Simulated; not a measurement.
**AlH$_{3}$ClOF: geometry relaxation**

System: AlH$_{3}$ClOF.
Method: RKS revPBE-D4/def2-SVP.

The input holds or restrains some coordinates. It belongs to a series of runs on one base structure; here: pulled along the bonds that form and break, towards end A. Figures and captions count atoms from 1; the log counts them from 0 in places.

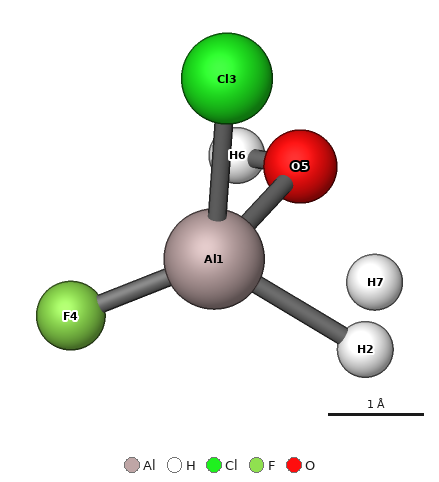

The input geometry (ball-and-stick view, seen at a tilt; atoms are numbered from 1 in the order of the input). Sticks mark near contacts. Bond lengths as drawn: Al–Cl 2.23 Å, Al–F 1.69 Å, Al–H 1.91 Å, Al–O 2.08 Å and H–O 1.01 Å.

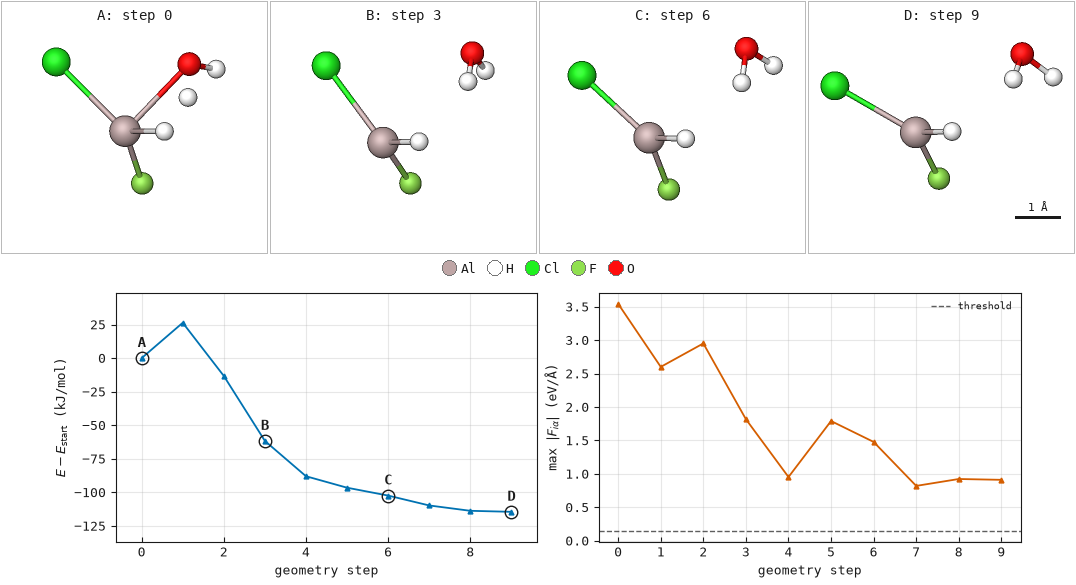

Frames of the restrained relaxation (ball-and-stick view, seen at a tilt) above the curves, on which the letters mark them (the first geometry is step 0 here and step 1 in the log).

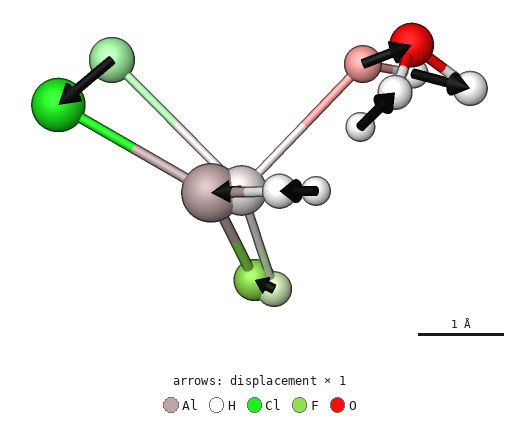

Start (faint) and end (solid) with the displacements as black arrows, at true length (ball-and-stick view, seen at a tilt). The two geometries are laid on each other by the best rigid fit. The atom that moves furthest after the best rigid fit is Cl3 (0.86 Å). Largest moves by element: Cl 0.86 Å, H 0.82 Å, O 0.63 Å, Al 0.37 Å, F 0.26 Å. Among the contacts that change: Al1–O5 2.080 → 2.959 Å, O5–H7 1.511 → 0.995 Å, Al1–H2 1.910 → 1.570 Å, Al1–Cl3 2.230 → 2.107 Å. New bonds form: O5–H7 (1.51 → 0.99 Å). Bonds break: Al1–O5 (2.08 → 2.96 Å). Among the angles that change: H2–Al1–Cl3 120.0° → 123.3°, H2–Al1–F4 120.0° → 117.8°. Over 9 geometry steps the energy falls by 114.5 kJ/mol. Largest force component: 3.5 eV/Å at the start, 0.91 eV/Å at the end. (Atoms are counted from 1 in the order of the input.)

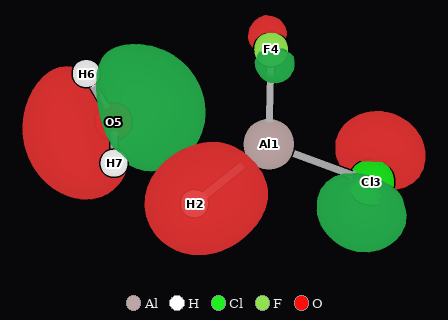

One frontier orbital at ±0.1 Å⁻³ᐟ² (green and red are the two phases), seen at a tilt. The HOMO, at −7.40 eV.

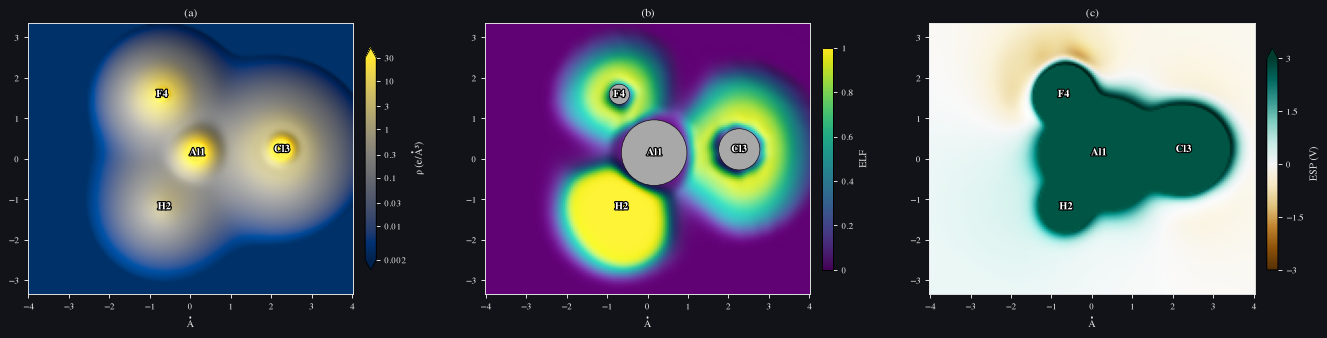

(a) electron density; (b) ELF; (c) molecular electrostatic potential on the plane of atoms Cl3, Al1 and F4. Grey discs, where drawn, cover atomic cores. The section cuts through Al, H, Cl and F sites. Al–H (1.57 Å): ρ at the midpoint is about 0.56 e/Å³; the ELF climbs to about 1 towards the hydrogen, as it does in any bond to H.

The input and output of the run follow.

## Input file
```yaml
crystal:
  periodic: [false, false, false]
  atoms:
    - { symbol: Al, position_ang: [0.0, 0.0, 0.0] }
    - { symbol: H, position_ang: [0.0, 0.0, 1.91] }
    - { symbol: Cl, position_ang: [1.9312, 0.0, -1.115] }
    - { symbol: F, position_ang: [-1.4635, 0.0, -0.845] }
    - { symbol: O, position_ang: [0.4375, -1.9248, 0.6559] }
    - { symbol: H, position_ang: [-0.1954, -2.5811, 0.2213] }
    - { symbol: H, position_ang: [0.2211, -0.9726, 1.8084] }
basis:
  gaussian: { orbitals: def2-SVP }
hamiltonian:
  xc: revpbe
  dispersion: d4
relax:
  f_tol: 0.15
  max_steps: 25
  restrain:
    - { distance: [0, 4], at: 2.98, k: 30.0 }
    - { distance: [6, 1], at: 1.86, k: 30.0 }
    - { distance: [0, 1], at: 1.56, k: 30.0 }
    - { distance: [6, 4], at: 1.01, k: 30.0 }
output:
  orbitals: {}
```

Launched with:
```bash
dft run input.yaml --threads 1 --pin off --max-ram 2048MiB --backend cpu --events-out ev --progress --plain --runs-dir out
```

## What the program printed
```
The last accepted step is kept in [file] (removed where the run ends without a failure and the disk answers)
Engine: dft, x86_64-unknown-linux-gnu
Functional definition: revPBE
  parameter kappa = 1.245
  parameter beta = 0.06672455060314922
  exchange = pbe_x(kappa = kappa, mu = beta*pi^2/3)
  correlation = pbe_c(beta = beta)
853 factors; their error is unknown
mean field evaluation 1: about -23911.4592 eV, gradient 6.6e1 eV
mean field evaluation 2: about -23805.6391 eV, gradient 1.9e2 eV
mean field evaluation 4: about -23918.9050 eV, gradient 2.1e1 eV
mean field evaluation 8: about -23919.6655 eV, gradient 1.0e-1 eV
mean field evaluation 16: about -23919.6192 eV, gradient 2.0e-4 eV
mean field -23919.61923322 eV, -879.0297935208 hartree, gradient 3.5e-5 eV, S^2 0.000000; 0 other end points of the search recorded, 0 dependent functions left out
the calculation of the forces begins
reference -23919.61927938 eV, -879.0297952168 hartree; 25, 25 occupied and 54, 54 virtual orbitals, 853 factors
relax step   1: F+E_penalty+E_count = -23919.99631778 eV  Δ(F+E_penalty+E_count) = +0.000e0 eV  max|allowed force component| = 3.543e0 eV/Å  E_restraint = 28.77300910 eV  max|allowed force component, restraints' pulls added| = 3.448e1 eV/Å  Δτ_max = 0.0000 Å  (27 SCF iters, accepted)
  distance Al 0 - O 4 = 2.0800 Å
  distance H 6 - H 1 = 1.0026 Å
  distance Al 0 - H 1 = 1.9100 Å
  distance H 6 - O 4 = 1.5106 Å
these checks for a lower state are left out or cut short: starts, cluster_reference, orbital_swaps, neighbouring_geometries, increment
853 factors; their error is unknown
mean field -23919.37334365 eV, -879.0207572454 hartree, gradient 1.1e-5 eV, S^2 0.000000; 0 other end points of the search recorded, 0 dependent functions left out
[... from here on the field's lines of each further geometry are left out, up to the last ...]
relax step   2: F+E_penalty+E_count = -23919.72340288 eV  Δ(F+E_penalty+E_count) = +2.729e-1 eV  max|allowed force component| = 2.601e0 eV/Å  E_restraint = 13.89673985 eV  max|allowed force component, restraints' pulls added| = 2.381e1 eV/Å  Δτ_max = 0.1950 Å  (34 SCF iters, accepted)
relax step   3: F+E_penalty+E_count = -23920.13394336 eV  Δ(F+E_penalty+E_count) = -4.105e-1 eV  max|allowed force component| = 2.951e0 eV/Å  E_restraint = 4.56450302 eV  max|allowed force component, restraints' pulls added| = 1.303e1 eV/Å  Δτ_max = 0.1948 Å  (34 SCF iters, accepted)
relax step   4: F+E_penalty+E_count = -23920.63556090 eV  Δ(F+E_penalty+E_count) = -5.016e-1 eV  max|allowed force component| = 1.818e0 eV/Å  E_restraint = 0.38127561 eV  max|allowed force component, restraints' pulls added| = 4.972e0 eV/Å  Δτ_max = 0.1918 Å  (33 SCF iters, accepted)
relax step   5: F+E_penalty+E_count = -23920.90814453 eV  Δ(F+E_penalty+E_count) = -2.726e-1 eV  max|allowed force component| = 9.535e-1 eV/Å  E_restraint = 0.02021209 eV  max|allowed force component, restraints' pulls added| = 9.573e-1 eV/Å  Δτ_max = 0.1948 Å  (32 SCF iters, accepted)
relax step   6: F+E_penalty+E_count = -23920.99669554 eV  Δ(F+E_penalty+E_count) = -8.855e-2 eV  max|allowed force component| = 1.791e0 eV/Å  E_restraint = 0.01649423 eV  max|allowed force component, restraints' pulls added| = 1.713e0 eV/Å  Δτ_max = 0.1949 Å  (33 SCF iters, accepted)
relax step   7: F+E_penalty+E_count = -23921.05744039 eV  Δ(F+E_penalty+E_count) = -6.074e-2 eV  max|allowed force component| = 1.479e0 eV/Å  E_restraint = 0.01313892 eV  max|allowed force component, restraints' pulls added| = 1.283e0 eV/Å  Δτ_max = 0.1949 Å  (26 SCF iters, accepted)
relax step   8: F+E_penalty+E_count = -23921.13371759 eV  Δ(F+E_penalty+E_count) = -7.628e-2 eV  max|allowed force component| = 8.206e-1 eV/Å  E_restraint = 0.01172466 eV  max|allowed force component, restraints' pulls added| = 5.683e-1 eV/Å  Δτ_max = 0.1987 Å  (26 SCF iters, accepted)
relax step   9: F+E_penalty+E_count = -23921.17497403 eV  Δ(F+E_penalty+E_count) = -4.126e-2 eV  max|allowed force component| = 9.238e-1 eV/Å  E_restraint = 0.01227852 eV  max|allowed force component, restraints' pulls added| = 2.163e-1 eV/Å  Δτ_max = 0.1985 Å  (27 SCF iters, accepted)
the calculation of the forces begins
reference -23920.90305109 eV, -879.0769729570 hartree; 25, 25 occupied and 54, 54 virtual orbitals, 853 factors
relax step  10: F+E_penalty+E_count = -23921.18289481 eV  Δ(F+E_penalty+E_count) = -7.921e-3 eV  max|allowed force component| = 9.114e-1 eV/Å  E_restraint = 0.01308430 eV  max|allowed force component, restraints' pulls added| = 5.106e-2 eV/Å  Δτ_max = 0.0971 Å  (28 SCF iters, accepted)
  distance Al 0 - O 4 = 2.9590 Å
  distance H 6 - H 1 = 1.8700 Å
  distance Al 0 - H 1 = 1.5700 Å
  distance H 6 - O 4 = 0.9947 Å
853 factors; their error is unknown
mean field evaluation 96: about -23920.9479 eV, gradient 2.2e-1 eV
mean field -23920.90300417 eV, -879.0769712327 hartree, gradient 1.5e-5 eV, S^2 0.000000; 1 other end points of the search recorded, 0 dependent functions left out
the calculation of the forces begins
reference -23920.90305109 eV, -879.0769729570 hartree; 25, 25 occupied and 54, 54 virtual orbitals, 853 factors
Total energy: -23921.18294173 eV, -879.0872587485 hartree
Atom 0 at     0.150113     0.292886    -0.129434 Å, force     0.094035    -0.548914    -0.036695 eV/Å
Atom 1 at     0.134568     0.179474     1.436369 Å, force    -0.005002     0.273902     0.259682 eV/Å
Atom 2 at     1.841333     0.902682    -1.227502 Å, force    -0.010273    -0.003041     0.015170 eV/Å
Atom 3 at    -1.301100     0.076133    -0.945355 Å, force    -0.051058    -0.007328    -0.034361 eV/Å
Atom 4 at     0.378682    -2.439784     0.982421 Å, force    -0.085802     0.911382     0.048138 eV/Å
Atom 5 at    -0.522665    -2.811015     0.909037 Å, force    -0.007616     0.017004     0.001577 eV/Å
Atom 6 at     0.249969    -1.678877     1.610065 Å, force     0.065716    -0.643006    -0.253512 eV/Å
Dipole moment:    -0.246967    -0.083100     0.426904 e Å
```

## Trajectory as extended XYZ (Å, eV, eV/Å), 10 frames, from step=1 to step=10
```
7
Properties=species:S:1:pos:R:3:forces:R:3 step=1 energy=-23919.99632
Al    0.0000    0.0000    0.0000    2.1375  -3.5434  -0.2491
H     0.0000    0.0000    1.9100    0.2220  -0.1202  -0.1268
Cl    1.9312    0.0000   -1.1150   -1.1557   0.9229   0.5863
F    -1.4635    0.0000   -0.8450    0.1412   0.4886   0.4668
O     0.4375   -1.9248    0.6559   -1.3694   1.6009  -0.4855
H    -0.1954   -2.5811    0.2213    0.6191   0.7093   1.0510
H     0.2211   -0.9726    1.8084   -0.5947  -0.0582  -1.2426
7
Properties=species:S:1:pos:R:3:forces:R:3 step=2 energy=-23919.72340
Al   -0.0120    0.1160    0.0208    1.9696  -2.6006   0.3764
H    -0.0276    0.1299    1.8480    0.1134   0.0443  -0.9690
Cl    1.9192    0.0100   -1.1086   -1.2945   0.7691   0.6406
F    -1.4632    0.0056   -0.8413    0.1962   0.3443   0.3582
O     0.4524   -2.0127    0.7570   -0.3046   2.5579   0.4706
H    -0.1928   -2.5796    0.2301    0.0505   0.7204   1.5168
H     0.2549   -1.1477    1.7296   -0.7306  -1.8353  -2.3936
7
Properties=species:S:1:pos:R:3:forces:R:3 step=3 energy=-23920.13394
Al   -0.0243    0.2535    0.0389    1.5983  -1.9532   0.1714
H    -0.0478    0.2372    1.7702   -0.0637   0.5446  -1.1066
Cl    1.9022    0.0182   -1.1003   -1.3760   0.7385   0.6877
F    -1.4596    0.0076   -0.8378    0.3536   0.3424   0.3480
O     0.4817   -2.0989    0.8545   -0.2420   2.0255   0.7648
H    -0.1959   -2.5692    0.2542    0.3125   1.2537   1.9225
H     0.2747   -1.3270    1.6558   -0.5828  -2.9514  -2.7879
7
Properties=species:S:1:pos:R:3:forces:R:3 step=4 energy=-23920.63556
Al   -0.0263    0.3934    0.0436    1.0797  -1.8179  -0.8165
H    -0.0519    0.3161    1.6477   -0.1088   0.6156  -0.2067
Cl    1.8602    0.0502   -1.0800   -1.1747   0.7323   0.5985
F    -1.4468    0.0216   -0.8289    0.4865   0.4501   0.3894
O     0.5190   -2.2275    0.9607   -0.0852  -0.2587  -1.0693
H    -0.1931   -2.5287    0.3113    0.5671   0.9086   1.5256
H     0.2699   -1.5036    1.5813   -0.7646  -0.6301  -0.4210
7
Properties=species:S:1:pos:R:3:forces:R:3 step=5 energy=-23920.90815
Al    0.0201    0.3228   -0.0106   -0.0544  -0.7910  -0.8600
H    -0.0429    0.3153    1.5545   -0.0244   0.3095   0.2631
Cl    1.8436    0.2083   -1.1234   -0.5086   0.2743   0.2207
F    -1.4735    0.1797   -0.8421    0.8202   0.1379   0.3956
O     0.5183   -2.3728    1.0905   -0.2776   0.7354  -0.4090
H    -0.1577   -2.5834    0.3957    0.2019   0.2874   0.7794
H     0.2230   -1.5484    1.5709   -0.1570  -0.9535  -0.3897
7
Properties=species:S:1:pos:R:3:forces:R:3 step=6 energy=-23920.99670
Al    0.0572    0.3510   -0.0509   -0.5646  -0.9041  -0.2655
H    -0.0080    0.2710    1.5185   -0.0442   0.3766   0.2088
Cl    1.8328    0.3380   -1.1579    0.1336   0.2445  -0.1503
F    -1.4390    0.2198   -0.8686    0.6736   0.1337   0.3143
O     0.5668   -2.3487    1.0593   -1.7909   0.7844  -0.5560
H    -0.2261   -2.7032    0.5334    1.1406   0.4601   0.9354
H     0.1473   -1.6064    1.6018    0.4519  -1.0951  -0.4867
7
Properties=species:S:1:pos:R:3:forces:R:3 step=7 energy=-23921.05744
Al    0.0634    0.3448   -0.0568   -0.4669  -0.7662  -0.5216
H    -0.0155    0.2671    1.5088   -0.0183   0.2806   0.2582
Cl    1.8472    0.4226   -1.1688   -0.0098   0.1885  -0.0133
F    -1.4255    0.2793   -0.8956    0.6701   0.0692   0.3535
O     0.5539   -2.3606    1.0270   -1.4785   0.5009  -0.4264
H    -0.2628   -2.8366    0.6706    1.0491   0.6973   0.6191
H     0.1702   -1.5951    1.5504    0.2543  -0.9704  -0.2694
7
Properties=species:S:1:pos:R:3:forces:R:3 step=8 energy=-23921.13372
Al    0.1023    0.3156   -0.0890   -0.3533  -0.6051  -0.4428
H     0.0385    0.2343    1.4768    0.0041   0.2565   0.2616
Cl    1.8592    0.6144   -1.2191   -0.0929   0.0662   0.0637
F    -1.3917    0.2375   -0.9068    0.5683   0.0098   0.2723
O     0.4945   -2.3942    1.0347   -0.7365   0.7873  -0.1816
H    -0.3348   -2.8551    0.7514    0.4286   0.3059   0.2710
H     0.1629   -1.6311    1.5877    0.1817  -0.8206  -0.2442
7
Properties=species:S:1:pos:R:3:forces:R:3 step=9 energy=-23921.17497
Al    0.1395    0.3131   -0.1105   -0.1226  -0.6485  -0.2477
H     0.1129    0.2014    1.4548   -0.0041   0.2936   0.2615
Cl    1.8486    0.8115   -1.2398   -0.0364   0.0277   0.0514
F    -1.3275    0.1241   -0.9291    0.2163   0.0387   0.1263
O     0.4168   -2.4170    0.9968   -0.3199   0.9238   0.0574
H    -0.4520   -2.8497    0.8548    0.1235   0.0989   0.0461
H     0.1926   -1.6619    1.6086    0.1432  -0.7341  -0.2951
7
Properties=species:S:1:pos:R:3:forces:R:3 step=10 energy=-23921.18290
Al    0.1501    0.2929   -0.1294    0.0940  -0.5489  -0.0367
H     0.1346    0.1795    1.4364   -0.0050   0.2739   0.2597
Cl    1.8413    0.9027   -1.2275   -0.0103  -0.0030   0.0152
F    -1.3011    0.0761   -0.9454   -0.0511  -0.0073  -0.0344
O     0.3787   -2.4398    0.9824   -0.0858   0.9114   0.0481
H    -0.5227   -2.8110    0.9090   -0.0076   0.0170   0.0016
H     0.2500   -1.6789    1.6101    0.0657  -0.6430  -0.2535
```

## Results in brief

```json
{"quantity": "outcome", "value": "converged under the restraints of the input"}
{"quantity": "total energy", "value": "−23921.1829 eV"}
{"quantity": "mean-field energy", "value": "−23920.9031 eV"}
{"quantity": "largest force (length of the vector) at the end, held atoms and coordinates included", "value": "0.917 eV/Å"}
{"quantity": "hardware", "value": "1 thread of Intel Xeon (Granite Rapids), 32 GiB of memory available, shared host"}
{"quantity": "wall time", "value": "17 s"}
{"quantity": "peak memory", "value": "0.16 GiB"}
```
